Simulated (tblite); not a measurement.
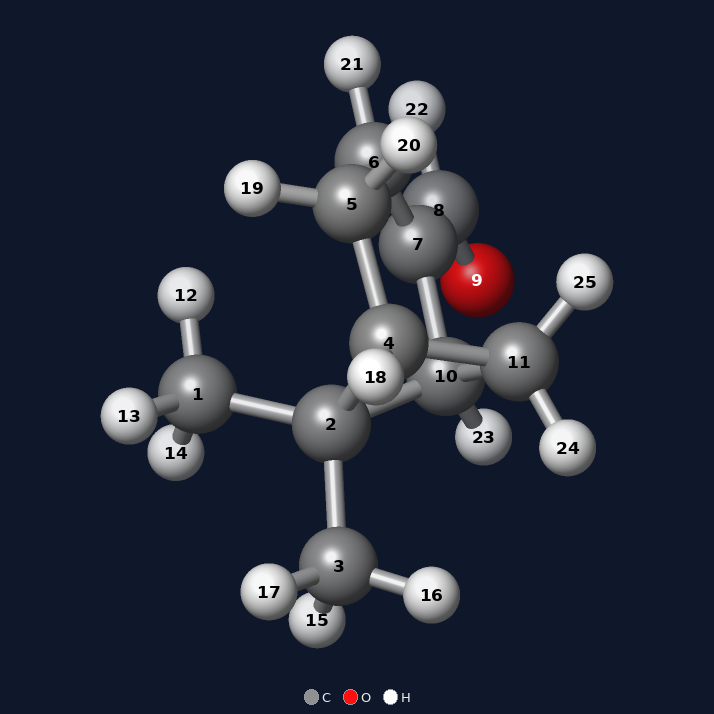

Computed geometry: GFN2-xTB optimisation. A GFN2-xTB frequency run at this geometry shows a minimum.

Describe the coordination of atom 7.

C7 has 3 neighbours (C6 at 1.34, C8 at 1.46, C10 at 1.50 Å); the arrangement is trigonal planar.

What is the geometry at C8?

C8 has 3 neighbours (C7 at 1.46, O9 at 1.21, H22 at 1.11 Å); the arrangement is trigonal planar.

How are the neighbours of atom 3 arranged?

C3 has 4 neighbours (C2 at 1.53, H15 at 1.09, H16 at 1.09, H17 at 1.09 Å); the arrangement is tetrahedral.

How are the neighbours of atom 6 arranged?

C6 has 3 neighbours (C5 at 1.50, C7 at 1.34, H21 at 1.08 Å); the arrangement is trigonal planar.

What is the dihedral angle C3–C2–C4–C11?

86° in size, that is about perpendicular.

Timing: the GFN2-xTB harmonic vibrations run behind this (25 atoms in its input) took 1.3 s of wall time on one thread of Intel Xeon Platinum 8488C, with a peak memory of 0.18 GiB. The host was shared with other jobs.
